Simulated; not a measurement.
NH4···COS (SMILES [NH4+].O=C=S) (charge +1)

Input

```
crystal:
  periodic: [false, false, false]
  atoms:
    - {symbol: N, position_ang: [0.010480, 0.008230, -1.423310]}
    - {symbol: H, position_ang: [0.954860, 0.396784, -1.456722]}
    - {symbol: H, position_ang: [-0.268861, -0.161373, -0.429801]}
    - {symbol: H, position_ang: [-0.009535, -0.874305, -1.938150]}
    - {symbol: H, position_ang: [-0.641757, 0.666773, -1.853636]}
    - {symbol: O, position_ang: [0.933755, 0.553102, 3.027165]}
    - {symbol: C, position_ang: [0.093366, 0.052570, 2.437419]}
    - {symbol: S, position_ang: [-1.072407, -0.641880, 1.637135]}
basis:
  gaussian: {orbitals: "def2-TZVPPD.json"}
total_charge: 1
hamiltonian: {xc: pbe0, dispersion: d4}
output: {orbitals: {seedname: orbitals}}
```

Command:

```sh
dft run in.yaml --threads 4 --pin off --events-out ev --progress --plain --max-ram 9574MiB
```

Geometry: PBE0-D4/def2-TZVP.

Theory: RKS PBE0-D4/def2-TZVPPD.

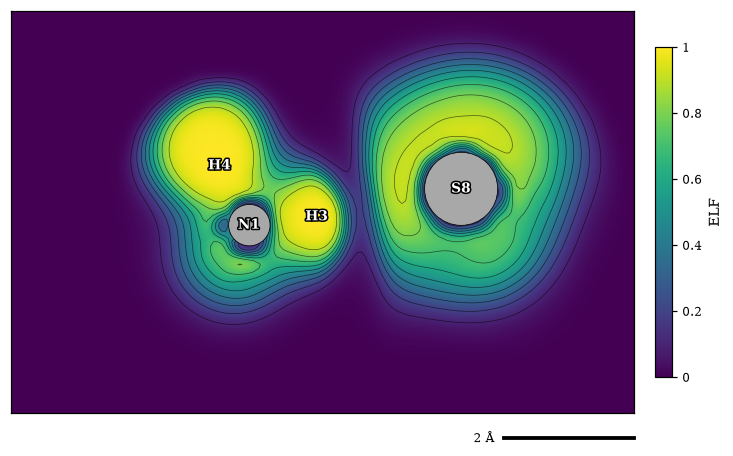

Figure 1. ELF on the plane of atoms H3, N1 and H4. Grey discs cover the atomic cores.

**Describe what can be read from this map.**

- Atoms in the plane: N, H and S.
- S8···H3 (2.27 Å): the ELF dips to about 0.20 between them: a closed-shell contact with the geometry of a hydrogen bond.
- N–H (1.05 Å): the ELF climbs to about 1 towards the hydrogen, as it does in any bond to H; a covalent bond by its length.
- The ELF also peaks beside S8, away from the bonds: lone-pair regions.

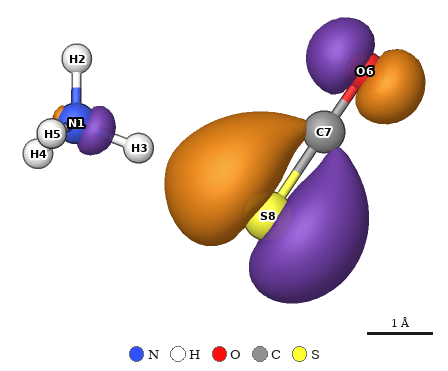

Figure 2. The HOMO−1 at ±0.15 Å⁻³ᐟ² (orange and purple are the two phases), seen across its widest extent.

**Where does this orbital lie, and at what energy?**

It lies mainly on S8 (about 65 %), O6 (about 15 %) and C7 (about 10 %); largely a lone pair of S8. Its energy is −13.09 eV.

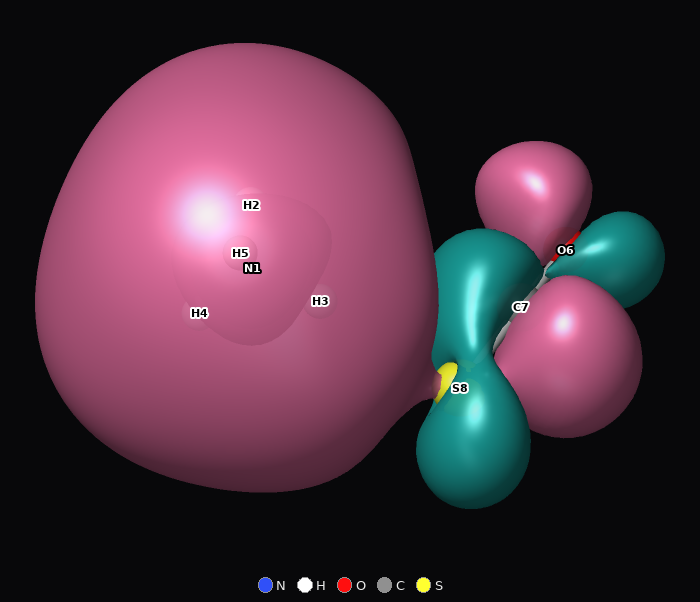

Figure 3. One frontier orbital at ±0.04 Å⁻³ᐟ² (teal and pink are the two phases), seen at a tilt.

**Which orbital is it: HOMO or LUMO?**

The LUMO, at −5.60 eV. It lies mainly on H4 (about 15 %), H5 (about 15 %), N1 (about 15 %), H2 (about 15 %), C7 (about 15 %) and S8 (about 10 %).

The PBE0-D4/def2-TZVPPD run behind this (8 atoms in its input) took 1.6 s of wall time on 4 threads of Intel Xeon Platinum 8488C. The host was shared, and the program was a development build.
